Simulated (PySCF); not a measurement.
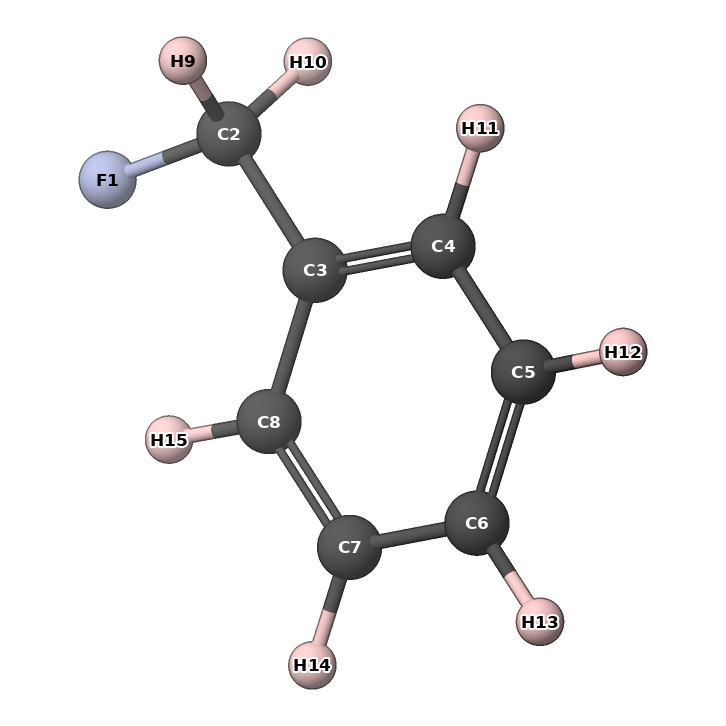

The atoms are numbered. Computed geometry: PBE0-D3(BJ)/def2-SVP optimisation. No frequency run is at hand to confirm it as a minimum.

List the bonds and their lengths.

| bond | length (Å) | order |
| --- | --- | --- |
| F1–C2 | 1.369 | single |
| C2–C3 | 1.503 | single |
| C2–H9 | 1.105 | single |
| C2–H10 | 1.105 | single |
| C3–C4 | 1.399 | aromatic |
| C3–C8 | 1.395 | aromatic |
| C4–C5 | 1.392 | aromatic |
| C4–H11 | 1.094 | single |
| C5–C6 | 1.396 | aromatic |
| C5–H12 | 1.093 | single |
| C6–C7 | 1.393 | aromatic |
| C6–H13 | 1.092 | single |
| C7–C8 | 1.395 | aromatic |
| C7–H14 | 1.093 | single |
| C8–H15 | 1.091 | single |

Time and hardware: the PBE0-D3(BJ)/def2-SVP geometry optimisation behind this (15 atoms in its input) took 38 s (wall time) on one thread (processor not recorded).
